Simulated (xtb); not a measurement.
# GFN1-xTB run of CH3BO (Borane carbonyl)

What is the vertical singlet–triplet gap of CH3BO (Borane carbonyl) at GFN1-xTB? 

Program for the calculation: xtb 6.7.1.

14 further runs of the same task are left out: 14 set aside as unsound or not needed.

**1. Starting point**

CH3BO: 6 atoms, total charge 0, spin state singlet. SMILES: `[BH3-]C#[O+]`. Geometry: relaxed at GFN2-xTB.

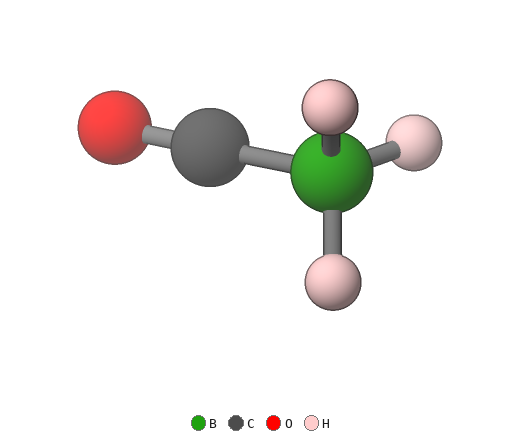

Viewed from a chosen angle; boron green, carbon dark grey, oxygen red, hydrogen pink.

**2. Energy and gradient at GFN1-xTB**

input.inp reads:

```
$chrg 0
$spin 0
$end
```

struc.tmol reads:

```
$coord
     -0.506106450697      0.747443374073     -0.364660450269  b
      0.911112553727     -1.415707223525      0.664371013635  c
      2.042888427027     -3.063680685027      1.478427233601  o
     -2.685697665579      0.285745487305     -0.123172348803  h
      0.099664155813      0.931937335620     -2.516340410290  h
      0.138120082449      2.514242814292      0.861374962127  h
$end
```

Started as:

```sh
$ xtb struc.tmol --json -I input.inp --grad --gfn 1 > out.txt 2> xtb.err
```

What it wrote:

```text
* xtb version 6.7.1
[...]
          :  # basis functions                  18          :
[...]
          :  # electrons                        16          :
[...]
          :  Hamiltonian                  GFN1-xTB          :
[...]
          :  net charge                          0          :
          :  unpaired electrons                  0          :
[...]
   *** convergence criteria satisfied after 10 iterations ***
[...]
         ::                     SUMMARY                     ::
         :::::::::::::::::::::::::::::::::::::::::::::::::::::
         :: total energy              -9.761514379786 Eh    ::
         :: gradient norm              0.022112098425 Eh/a0 ::
         :: HOMO-LUMO gap              4.534790998442 eV    ::
         ::.................................................::
         :: SCC energy                -9.891220717833 Eh    ::
         :: -> electrostatic           0.030196592783 Eh    ::
         :: repulsion energy           0.130761653174 Eh    ::
         :: dispersion energy         -0.001055315127 Eh    ::
         :: halogen bond corr.         0.000000000000 Eh    ::
         :: add. restraining           0.000000000000 Eh    ::
         :: total charge               0.000000000000 e     ::
         :::::::::::::::::::::::::::::::::::::::::::::::::::::
[...]
         8        2.0000           -0.4760200             -12.9532 (HOMO)
         9                         -0.3093695              -8.4184 (LUMO)
[...]
     #   Z sym  total        # sym  WBO       # sym  WBO       # sym  WBO
 ---------------------------------------------------------------------------
     1   5      3.768 --     2      1.131     4      0.856     5      0.852
                             6      0.846
     2   6      3.573 --     3      2.156     1      1.131
     3   8      2.385 --     2      2.156
     4   1      0.999 --     1      0.856
     5   1      1.000 --     1      0.852
     6   1      1.000 --     1      0.846
 ---------------------------------------------------------------------------
[...]
          | TOTAL ENERGY               -9.761514379786 Eh   |
          | GRADIENT NORM               0.022112098425 Eh/α |
          | HOMO-LUMO GAP               4.534790998442 eV   |
           -------------------------------------------------
[...]
```

Standard error:

```text
normal termination of xtb
```

It took 0.013 s on 1 thread of Arm Neoverse V2, shared host.

**3. The triplet, same level**

.CHRG reads:

```
0
```

.UHF reads:

```
2
```

coord reads:

```
$coord
     -0.506106450697      0.747443374073     -0.364660450269  b
      0.911112553727     -1.415707223525      0.664371013635  c
      2.042888427027     -3.063680685027      1.478427233601  o
     -2.685697665579      0.285745487305     -0.123172348803  h
      0.099664155813      0.931937335620     -2.516340410290  h
      0.138120082449      2.514242814292      0.861374962127  h
$end
```

Started as:

```sh
$ xtb --json --gfn 1 --grad -- coord > run.log 2> xtb.err
```

What it wrote:

```text
* xtb version 6.7.1
[...]
          :  # basis functions                  18          :
[...]
          :  # electrons                        16          :
[...]
          :  Hamiltonian                  GFN1-xTB          :
[...]
          :  net charge                          0          :
          :  unpaired electrons                  2          :
[...]
   *** convergence criteria satisfied after 17 iterations ***
[...]
         ::                     SUMMARY                     ::
         :::::::::::::::::::::::::::::::::::::::::::::::::::::
         :: total energy              -9.556602450852 Eh    ::
         :: gradient norm              0.184956550076 Eh/a0 ::
         :: HOMO-LUMO gap              0.018731672186 eV    ::
         ::.................................................::
         :: SCC energy                -9.686308788899 Eh    ::
         :: -> electrostatic           0.030700917571 Eh    ::
         :: repulsion energy           0.130761653174 Eh    ::
         :: dispersion energy         -0.001055315127 Eh    ::
         :: halogen bond corr.         0.000000000000 Eh    ::
         :: add. restraining           0.000000000000 Eh    ::
         :: total charge               0.000000000005 e     ::
         :::::::::::::::::::::::::::::::::::::::::::::::::::::
[...]
         9        0.5896           -0.2410871              -6.5603 (HOMO)
        10        0.4104           -0.2403987              -6.5416 (LUMO)
[...]
     #   Z sym  total        # sym  WBO       # sym  WBO       # sym  WBO
 ---------------------------------------------------------------------------
     1   5      3.206 --     2      1.049     4      0.714     5      0.709
                             6      0.704
     2   6      2.991 --     3      1.889     1      1.049
     3   8      1.927 --     2      1.889
     4   1      0.781 --     1      0.714
     5   1      0.768 --     1      0.709
     6   1      0.756 --     1      0.704
 ---------------------------------------------------------------------------
[...]
          | TOTAL ENERGY               -9.556602450852 Eh   |
          | GRADIENT NORM               0.184956550076 Eh/α |
          | HOMO-LUMO GAP               0.018731672186 eV   |
           -------------------------------------------------
[...]
```

Standard error:

```text
normal termination of xtb
```

Run time: 0.017 s. Hardware: 1 thread of Arm Neoverse V2, shared host.

**4. What came out**

At GFN1-xTB:

| quantity | value |
| --- | --- |
| singlet: total energy | -9.76151 Eh |
| singlet: dipole moment | 0.08 D |
| singlet: HOMO energy | -12.95 eV |
| singlet: LUMO energy | -8.42 eV |
| singlet: HOMO–LUMO gap | 4.53 eV |
| singlet: dispersion energy | -2.77 kJ/mol |
| singlet: largest force on an atom | 0.821 eV/Å |
| triplet: total energy | -9.55660 Eh |
| triplet: dipole moment | 3.76 D |
| triplet: HOMO energy (partly filled) | -6.56 eV |
| triplet: LUMO energy | -6.54 eV |
| triplet: dispersion energy | -2.77 kJ/mol |
| triplet: largest force on an atom | 7.712 eV/Å |
| vertical energy of the triplet above the singlet | 5.576 eV |

**Reading.** The method runs without spin polarisation, so open shells lack the exchange term that lowers high spin: such gaps come out too high and can have the wrong sign. The largest force (singlet) is 0.82 eV/Å: the shape isn't a stationary point for this species at this level. At this shape the triplet lies 5.58 eV (129 kcal/mol) above the singlet.
